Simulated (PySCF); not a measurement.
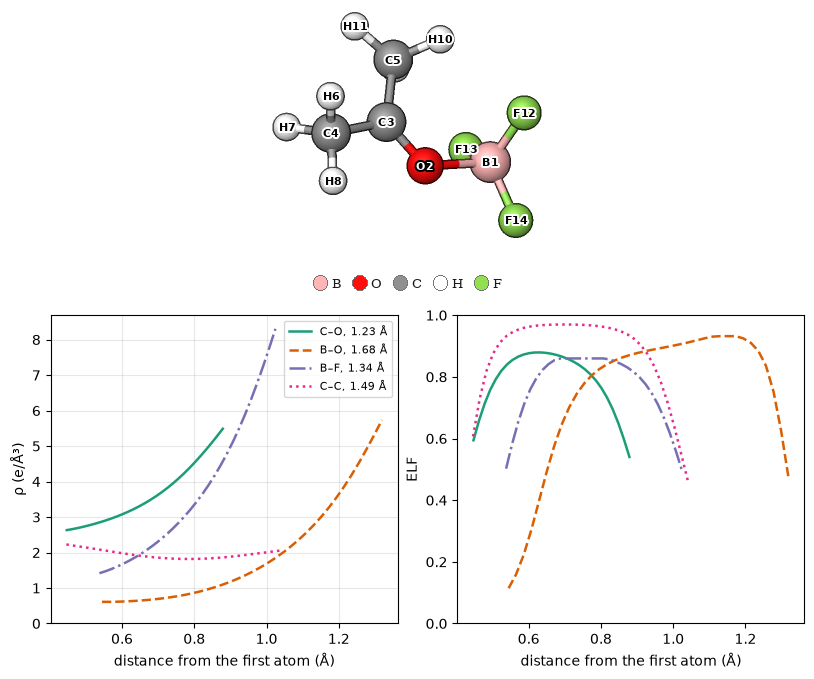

C$_{3}$H$_{6}$BF$_{3}$O (B(OCMe2)F3). Electron density and ELF along straight lines between neighbouring atoms. The curves leave out the atomic cores. The structure is drawn too.

Geometry: PBE0-D3(BJ)/def2-SVP.

Theory: CAM-B3LYP/def2-SVPD, SCF density, gas phase in PySCF 2.14.0.

```yaml
atoms:
  - { symbol: B, position_ang: [-0.5213, -0.9503, -1.8690] }
  - { symbol: O, position_ang: [-0.4826, -0.9510, -0.1939] }
  - { symbol: C, position_ang: [-0.0093, -0.0484, 0.5011] }
  - { symbol: C, position_ang: [-0.0526, -0.2034, 1.9791] }
  - { symbol: C, position_ang: [0.5905, 1.1778, -0.0884] }
  - { symbol: H, position_ang: [0.9687, -0.1248, 2.3858] }
  - { symbol: H, position_ang: [-0.6259, 0.6325, 2.4123] }
  - { symbol: H, position_ang: [-0.5056, -1.1611, 2.2597] }
  - { symbol: H, position_ang: [-0.1681, 1.6615, -0.7231] }
  - { symbol: H, position_ang: [1.3956, 0.8747, -0.7755] }
  - { symbol: H, position_ang: [0.9633, 1.8691, 0.6754] }
  - { symbol: F, position_ang: [0.7958, -0.8778, -2.2134] }
  - { symbol: F, position_ang: [-1.2353, 0.1728, -2.1646] }
  - { symbol: F, position_ang: [-1.1326, -2.1152, -2.1423] }
```

What can be read from the curves?

Answer. C–O (1.23 Å): ρ at the midpoint is about 3.1 e/Å³; the ELF peaks at about 0.90 between the atoms, as expected for a polar covalent bond.
B–O (1.68 Å): the density is about 0.96 e/Å³ at the midpoint; the ELF peaks at about 0.95 between the atoms: a shared but strongly polarised pair.
B–F (1.34 Å): ρ is about 2.1 e/Å³ halfway; the ELF peaks at about 0.85 between the atoms (a shared but strongly polarised pair).
C–C (1.49 Å): ρ is about 1.8 e/Å³ halfway; the ELF peaks at about 0.95 between the atoms; a covalent bond.

Timing: the TDDFT CAM-B3LYP/def2-SVPD run behind this (14 atoms in its input) took 2.3 min of wall time on one thread of Intel Xeon at 2.5 GHz, with a peak memory of 1 GiB. The host was shared with other jobs, which can slow a run.
